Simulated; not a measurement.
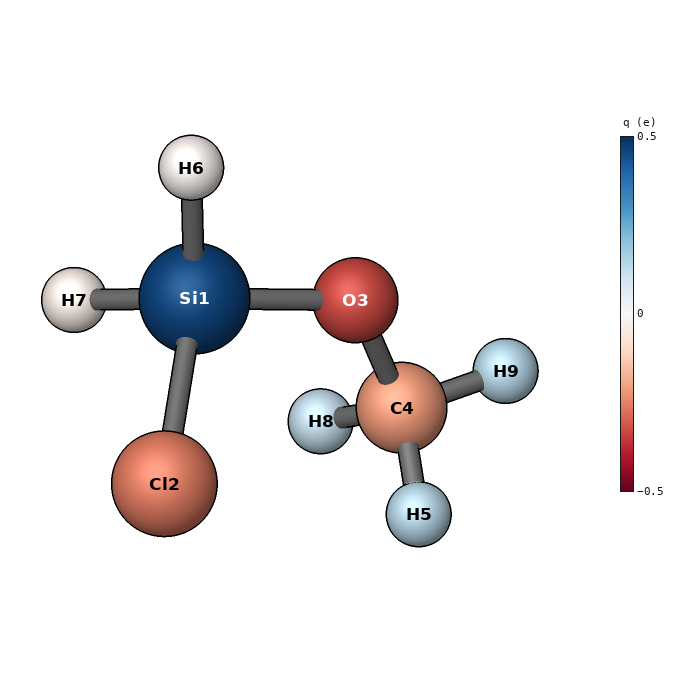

Atoms are coloured by their Mulliken charges. The geometry was computed by an optimisation with PBE0-D4/def2-TZVP. Method: RKS PBE0-D4/def2-TZVP.

**Which atom carries the highest charge (most positive or least negative)?**

Si1 (0.46 e).

**And the lowest?**

O3 (−0.33 e).

List the Mulliken charges.

| atom | value (e) |
| --- | --- |
| Si1 | 0.46 |
| Cl2 | −0.26 |
| O3 | −0.33 |
| C4 | −0.21 |
| H5 | 0.13 |
| H6 | −0.02 |
| H7 | −0.03 |
| H8 | 0.12 |
| H9 | 0.14 |

Mulliken values depend strongly on the basis set and can even reverse the polarity of a bond.

Cost: the PBE0-D4/def2-TZVP run behind this (9 atoms in its input) took 48 s of wall time on 4 threads of Arm Neoverse V2. The host was shared with other jobs. The program was a development build.
